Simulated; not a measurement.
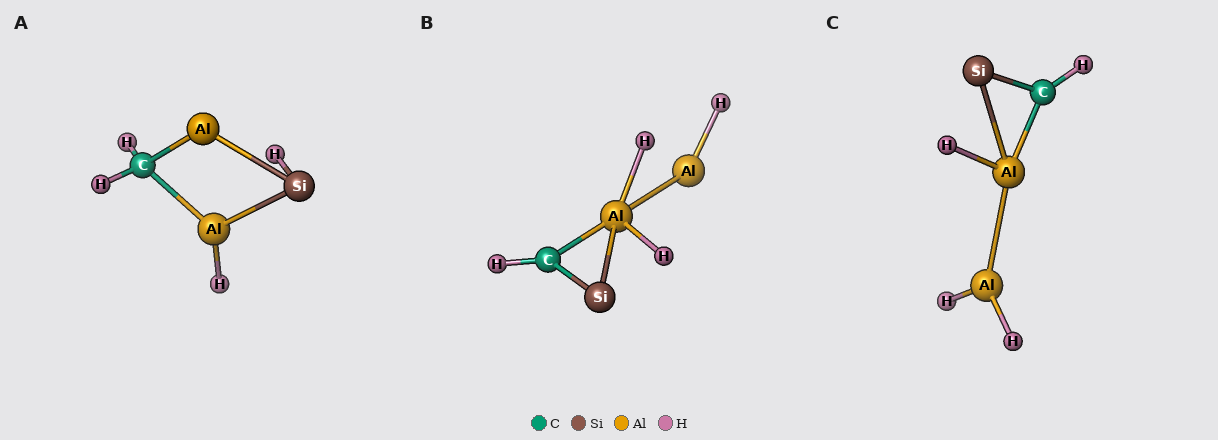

3 stationary structures of one formula. Geometries: PBE-D4/def2-SVP. Electronic energies: PBE-D4/def2-SVP, without zero-point energy. No frequency run is at hand to confirm each as a minimum. Each is one conformer, not always the lowest.

Question: Which is lowest in energy, and by how much?

Answer: A is lowest (C1); C lies 73.4 kJ/mol above it (Cs), B lies 144.6 kJ/mol above it (C1).

Time and hardware: 3 timed runs behind this (inputs of 8 atoms) took 15 to 36 s of wall time each, on 2 threads of AMD EPYC 7R13. The hosts were shared with other jobs. The program was a development build.
